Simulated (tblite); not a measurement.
**Geometry relaxation, with input and output: GeAs3H6**

The run: geometry relaxation of GeAs3H6, multiplicity 2, SMILES [AsH2][Ge]([AsH2])[AsH2]. Method and program: GFN2-xTB geometry optimisation, gas phase (tblite 0.8.0).

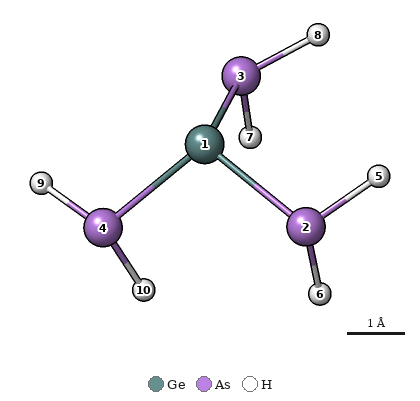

**Figure 1.** The starting structure (ball-and-stick view, seen at a tilt; atoms are numbered from 1 in the order of the input). Sticks mark near contacts. Bond lengths as drawn: As–Ge 2.40 to 2.42 Å and As–H 1.55 to 1.59 Å.

## Input
```
{"job": {"kind": "relax", "xc": "GFN2-xTB", "basis": "xTB"}, "charge": 0, "multiplicity": 2}
Ge     0.120391    -0.232075    -1.170548
As    -1.683710    -1.553200    -0.232754
As    -0.029899     2.056071    -0.466120
As     2.144986    -1.097826    -0.182522
H     -2.988309    -0.744343    -0.516077
H     -1.525186    -1.696469     1.341522
H      0.227951     2.042192     1.084293
H     -1.445239     2.638062    -0.740898
H      3.352323    -0.136699    -0.447030
H      1.803021    -1.210093     1.360552
```

The first line tells a small driver script what to run in tblite; the rest is the geometry in Å.

Machine: 1 CPU thread, shared host.

Command:
```bash
OMP_NUM_THREADS=1 python <driver script> task.json out
```

## The program's output
```
step      E/eV     max force
  0    -326.46352    2.359
  1    -326.77908    2.194
  2    -327.75149    0.936
  3    -328.07335    0.855
  4    -328.14672    0.755
  5    -328.29086    0.519
  6    -328.30499    0.418
  7    -328.33845    0.237
  8    -328.35170    0.241
  9    -328.36129    0.249
 10    -328.36825    0.248
 11    -328.37921    0.202
 12    -328.38994    0.272
 13    -328.40121    0.292
 14    -328.41366    0.336
 15    -328.42866    0.386
 16    -328.44287    0.351
 17    -328.45397    0.282
 18    -328.46206    0.271
 19    -328.46785    0.194
 20    -328.47220    0.191
 21    -328.47682    0.209
 22    -328.48345    0.248
 23    -328.49151    0.240
 24    -328.49820    0.201
 25    -328.50240    0.253
 26    -328.50541    0.251
 27    -328.50956    0.218
 28    -328.51665    0.222
 29    -328.52428    0.193
 30    -328.52835    0.100
 31    -328.52957    0.080
 32    -328.53022    0.077
 33    -328.53117    0.079
 34    -328.53259    0.111
 35    -328.53427    0.153
 36    -328.53569    0.139
 37    -328.53659    0.080
 38    -328.53700    0.036
 39    -328.53718    0.036
 40    -328.53732    0.038
 41    -328.53751    0.038
 42    -328.53777    0.044
 43    -328.53803    0.043
 44    -328.53822    0.038
 45    -328.53838    0.040
 46    -328.53858    0.050
 47    -328.53885    0.052
 48    -328.53917    0.067
 49    -328.53955    0.089
 50    -328.54005    0.095
 51    -328.54073    0.079
 52    -328.54143    0.051
 53    -328.54191    0.048
 54    -328.54217    0.039
 55    -328.54238    0.039
 56    -328.54263    0.048
 57    -328.54292    0.053
 58    -328.54314    0.044
 59    -328.54325    0.032
 60    -328.54331    0.017
 61    -328.54335    0.027
 62    -328.54343    0.043
 63    -328.54360    0.063
 64    -328.54399    0.086
 65    -328.54481    0.109
 66    -328.54603    0.140
 67    -328.54709    0.111
 68    -328.54778    0.042
 69    -328.54801    0.042
 70    -328.54824    0.044
 71    -328.54856    0.054
 72    -328.54902    0.049
 73    -328.54945    0.074
 74    -328.54998    0.045
 75    -328.55059    0.095
 76    -328.55153    0.052
 77    -328.55041    0.220
 78    -328.55267    0.034
 79    -328.55316    0.029
 80    -328.55158    0.187
 81    -328.55354    0.021
 82    -328.55369    0.022
 83    -328.55382    0.060
 84    -328.55392    0.038
 85    -328.55402    0.029
 86    -328.55456    0.039
 87    -328.55526    0.100
 88    -328.55580    0.081
 89    -328.55746    0.106
 90    -328.55888    0.103
 91    -328.55959    0.182
 92    -328.56204    0.141
 93    -328.56353    0.127
 94    -328.56503    0.173
 95    -328.56608    0.154
 96    -328.56756    0.141
 97    -328.57095    0.225
 98    -328.57343    0.140
 99    -328.57597    0.137
100    -328.57785    0.221
101    -328.58141    0.174
102    -328.58692    0.133
103    -328.59394    0.287
104    -328.60171    0.217
105    -328.60966    0.274
106    -328.61864    0.253
107    -328.62210    0.303
108    -328.62860    0.175
109    -328.63413    0.194
110    -328.63924    0.154
111    -328.64373    0.175
112    -328.64961    0.152
113    -328.65461    0.153
114    -328.66187    0.232
115    -328.66732    0.320
116    -328.67676    0.362
117    -328.68706    0.294
118    -328.69856    0.245
119    -328.70463    0.246
120    -328.71248    0.342
121    -328.72115    0.206
122    -328.72626    0.155
123    -328.72872    0.143
124    -328.73271    0.144
125    -328.73555    0.132
126    -328.73767    0.107
127    -328.74001    0.122
128    -328.74284    0.145
129    -328.74548    0.150
130    -328.74732    0.132
131    -328.74865    0.107
132    -328.74950    0.120
133    -328.75106    0.135
134    -328.75284    0.107
135    -328.75530    0.133
136    -328.75770    0.136
137    -328.76066    0.115
138    -328.76264    0.085
139    -328.76316    0.138
140    -328.76411    0.074
141    -328.76478    0.063
142    -328.76578    0.081
143    -328.76636    0.082
144    -328.76696    0.066
145    -328.76738    0.049
146    -328.76771    0.041
147    -328.76798    0.045
148    -328.76817    0.030
149    -328.76830    0.036
150    -328.76843    0.024
151    -328.76861    0.026
152    -328.76879    0.027
153    -328.76903    0.030
154    -328.76931    0.044
155    -328.76973    0.060
156    -328.77042    0.078
157    -328.77157    0.093
158    -328.77344    0.102
159    -328.77518    0.127
160    -328.77251    0.205
161    -328.77683    0.084
162    -328.77750    0.069
163    -328.77862    0.076
164    -328.77939    0.061
165    -328.77994    0.054
166    -328.78079    0.080
167    -328.78174    0.100
168    -328.78274    0.083
169    -328.78206    0.159
170    -328.78390    0.049
171    -328.78424    0.043
172    -328.78452    0.033
173    -328.78463    0.034
174    -328.78468    0.021
175    -328.78476    0.013
176    -328.78482    0.012
177    -328.78486    0.013
178    -328.78490    0.014
179    -328.78496    0.014
180    -328.78502    0.023
181    -328.78507    0.026
182    -328.78512    0.022
183    -328.78518    0.016
184    -328.78523    0.013
185    -328.78526    0.014
186    -328.78528    0.014
187    -328.78531    0.014
188    -328.78536    0.015
189    -328.78542    0.020
190    -328.78547    0.019
191    -328.78550    0.014
192    -328.78552    0.012
193    -328.78554    0.009
194    -328.78556    0.010
195    -328.78558    0.011
196    -328.78560    0.011
197    -328.78561    0.010
198    -328.78563    0.010
199    -328.78564    0.009
200    -328.78565    0.010
201    -328.78565    0.010
202    -328.78615    0.022
203    -328.78627    0.015
204    -328.78630    0.004
```

## Trajectory as extended XYZ (Å, eV, eV/Å), 10 of the 27 frames kept, from step=0 to step=204
```
10
Properties=species:S:1:pos:R:3:forces:R:3 step=0 energy=-326.46352
Ge    0.1204   -0.2321   -1.1705   -0.4410   0.4840  -0.1320
As   -1.6837   -1.5532   -0.2328   -0.6310  -2.1380  -0.2380
As   -0.0299    2.0561   -0.4661    1.2290   1.9720  -0.4120
As    2.1450   -1.0978   -0.1825    0.8420  -2.0290  -0.2810
H    -2.9883   -0.7443   -0.5161    0.6400   0.2940   0.7340
H    -1.5252   -1.6965    1.3415   -0.3340   0.9280  -0.4670
H     0.2280    2.0422    1.0843   -0.9580  -0.2190  -0.3460
H    -1.4452    2.6381   -0.7409    0.0770  -0.6140   0.7900
H     3.3523   -0.1367   -0.4470   -0.7880   0.3350   0.7650
H     1.8030   -1.2101    1.3606    0.3650   0.9850  -0.4140
10
Properties=species:S:1:pos:R:3:forces:R:3 step=24 energy=-328.49820
Ge    0.1426   -0.2967   -1.1491    0.0380  -0.0300  -0.1960
As   -1.7217   -1.7124   -0.2163    0.0250   0.0040   0.0070
As    0.1888    2.1213   -0.3430   -0.0470   0.0180  -0.0890
As    2.1872   -1.3545   -0.1916    0.0710   0.0890  -0.0080
H    -2.6881   -0.5711   -0.4199   -0.0120   0.0250   0.0620
H    -1.3519   -1.1632    1.1382   -0.0740   0.0620   0.0370
H    -0.0866    1.7261    1.0823   -0.0990  -0.1050   0.0290
H    -1.2976    2.2087   -0.6120    0.0420   0.0270   0.0840
H     2.9060   -0.0277   -0.4159   -0.0310  -0.1380   0.1110
H     1.6978   -0.8650    1.1578    0.0890   0.0490  -0.0380
10
Properties=species:S:1:pos:R:3:forces:R:3 step=48 energy=-328.53917
Ge    0.1652   -0.3082   -1.2127    0.0600   0.0310   0.0060
As   -1.7022   -1.6321   -0.1620   -0.0350  -0.0190   0.0010
As    0.1411    2.0640   -0.2947   -0.0260  -0.0380   0.0100
As    2.2116   -1.3501   -0.1973    0.0090  -0.0160   0.0010
H    -2.6662   -0.4993   -0.4324   -0.0020  -0.0080   0.0040
H    -1.3575   -0.9855    1.1580   -0.0080   0.0170   0.0010
H    -0.2136    1.4617    1.0445   -0.0160   0.0260  -0.0090
H    -1.3331    2.1822   -0.6023    0.0120   0.0050   0.0120
H     2.9788   -0.0651   -0.4051    0.0200   0.0080  -0.0380
H     1.7523   -0.8021    1.1344   -0.0130  -0.0070   0.0130
10
Properties=species:S:1:pos:R:3:forces:R:3 step=72 energy=-328.54902
Ge    0.1909   -0.2774   -1.0966   -0.0110  -0.0120  -0.0050
As   -1.6889   -1.6423   -0.1147    0.0150  -0.0420   0.0070
As    0.1390    2.0523   -0.0930    0.0030  -0.0040  -0.0270
As    2.2356   -1.4005   -0.1834    0.0270  -0.0010  -0.0190
H    -2.7057   -0.6310   -0.5837   -0.0160   0.0280  -0.0200
H    -1.5650   -0.8654    1.1741    0.0120   0.0040  -0.0030
H    -0.4916    1.4744    1.1485   -0.0090  -0.0080   0.0120
H    -1.2432    2.2511   -0.6661   -0.0020   0.0340   0.0180
H     3.1096   -0.2563   -0.6514   -0.0220  -0.0160  -0.0090
H     1.9955   -0.6392    1.0968    0.0030   0.0180   0.0460
10
Properties=species:S:1:pos:R:3:forces:R:3 step=96 energy=-328.56756
Ge    0.1941   -0.2463   -0.7808   -0.0230   0.0180  -0.0170
As   -1.6993   -1.7106    0.0062   -0.0180  -0.0220  -0.0230
As    0.1204    1.9767    0.3953   -0.0370   0.0140   0.0580
As    2.2810   -1.3635    0.0232    0.0570   0.0890   0.0300
H    -2.7000   -1.0436   -0.9153    0.0790  -0.0200  -0.0070
H    -2.0671   -0.6968    1.0547   -0.0110   0.0180   0.0530
H    -1.0790    1.5554    1.2117    0.0230   0.0170  -0.0280
H    -0.8236    2.5355   -0.6393   -0.0040   0.0200  -0.0040
H     3.0597   -0.8060   -1.1496   -0.0010  -0.0480   0.0290
H     2.6902   -0.1354    0.8244   -0.0650  -0.0870  -0.0900
10
Properties=species:S:1:pos:R:3:forces:R:3 step=112 energy=-328.64961
Ge    0.1237   -0.1673   -0.4496    0.0890   0.0350  -0.1110
As   -1.6646   -1.8045    0.1633   -0.0840   0.1040  -0.0020
As    0.0083    1.9041    0.9254   -0.1190   0.0220   0.0210
As    2.3440   -1.0792    0.1953   -0.0320  -0.0030   0.0040
H    -2.3442   -1.4382   -1.1412   -0.0370  -0.1250   0.0780
H    -2.5263   -0.7623    0.8547    0.1160  -0.0210  -0.0660
H    -1.4994    1.8264    1.0466    0.0690   0.0380  -0.0720
H    -0.1410    2.7497   -0.3275   -0.0120  -0.0530   0.1260
H     2.7565   -1.4605   -1.2093   -0.0660   0.0190   0.0220
H     2.9194    0.2973   -0.0272    0.0760  -0.0170  -0.0020
10
Properties=species:S:1:pos:R:3:forces:R:3 step=136 energy=-328.75770
Ge    0.0749    0.0450   -0.4256   -0.0270   0.0690   0.0600
As   -1.4667   -1.7817    0.2733    0.0020   0.0340   0.0820
As   -0.3522    1.8665    1.2352    0.0070  -0.0370  -0.1300
As    2.3112   -0.8223    0.1882    0.0520  -0.0240  -0.0800
H    -2.0209   -1.9789   -1.1130    0.0130   0.0020  -0.0490
H    -2.5610   -0.7764    0.5388   -0.0320  -0.0150  -0.0100
H    -1.6871    2.2056    0.6115    0.0280  -0.0290   0.0100
H     0.2878    2.9199    0.3588    0.0040  -0.0420   0.0420
H     2.3463   -1.7988   -0.9703   -0.0210   0.0640   0.0520
H     3.0440    0.1868   -0.6665   -0.0250  -0.0200   0.0220
10
Properties=species:S:1:pos:R:3:forces:R:3 step=160 energy=-328.77251
Ge   -0.0068    0.0653   -0.4022   -0.0900   0.0480   0.0530
As   -1.5206   -1.7232    0.4072    0.1120   0.0100   0.1720
As   -0.3592    1.8575    1.2865    0.0140   0.0100  -0.0490
As    2.2456   -0.7833    0.1238    0.1250  -0.0130  -0.0740
H    -1.7502   -2.2779   -0.9640   -0.0390  -0.0410  -0.1430
H    -2.7124   -0.8259    0.2417   -0.1120   0.0270  -0.0420
H    -1.5818    2.4008    0.5816    0.0400  -0.0270   0.0010
H     0.4948    2.8541    0.5366   -0.0240  -0.0270   0.0040
H     2.2526   -1.7664   -1.0343    0.0010   0.1360   0.0520
H     2.9143    0.2648   -0.7466   -0.0280  -0.1230   0.0280
10
Properties=species:S:1:pos:R:3:forces:R:3 step=184 energy=-328.78523
Ge   -0.0611    0.0625   -0.3512   -0.0020   0.0000   0.0020
As   -1.6279   -1.6626    0.4949    0.0050   0.0050  -0.0030
As   -0.2741    1.8949    1.3015   -0.0030   0.0050   0.0120
As    2.1942   -0.8680    0.0907   -0.0010   0.0000   0.0030
H    -1.5958   -2.4328   -0.8019   -0.0030  -0.0030  -0.0030
H    -2.8303   -0.9012   -0.0079    0.0020  -0.0060  -0.0030
H    -1.5051    2.4507    0.6282    0.0000  -0.0030   0.0020
H     0.5746    2.8304    0.4770    0.0050   0.0030  -0.0080
H     2.2298   -1.6101   -1.2221   -0.0070  -0.0090  -0.0010
H     2.8720    0.3018   -0.5787    0.0030   0.0070  -0.0010
10
Properties=species:S:1:pos:R:3:forces:R:3 step=204 energy=-328.78630
Ge   -0.0582    0.1076   -0.3345    0.0000   0.0000   0.0000
As   -1.6211   -1.6341    0.4818    0.0000   0.0000  -0.0010
As   -0.2611    1.9260    1.3375   -0.0010   0.0020  -0.0030
As    2.1863   -0.8526    0.0936   -0.0010   0.0010   0.0040
H    -1.4910   -2.4404   -0.7871    0.0000   0.0000   0.0000
H    -2.8183   -0.9321   -0.1106    0.0000   0.0000   0.0000
H    -1.5217    2.4598    0.7022    0.0020  -0.0010   0.0010
H     0.5456    2.8823    0.4934   -0.0010  -0.0020   0.0010
H     2.1404   -1.6911   -1.1598    0.0000  -0.0020  -0.0030
H     2.8753    0.2401   -0.6861    0.0010   0.0010  -0.0010
```

## Summary

| quantity | value |
| --- | --- |
| outcome | converged |
| total energy | −328.7863 eV |
| wall time | 4.7 s |
| peak memory | 0.18 GiB |

Hardware used: one thread of Arm Neoverse V1. The machine was shared with other jobs.
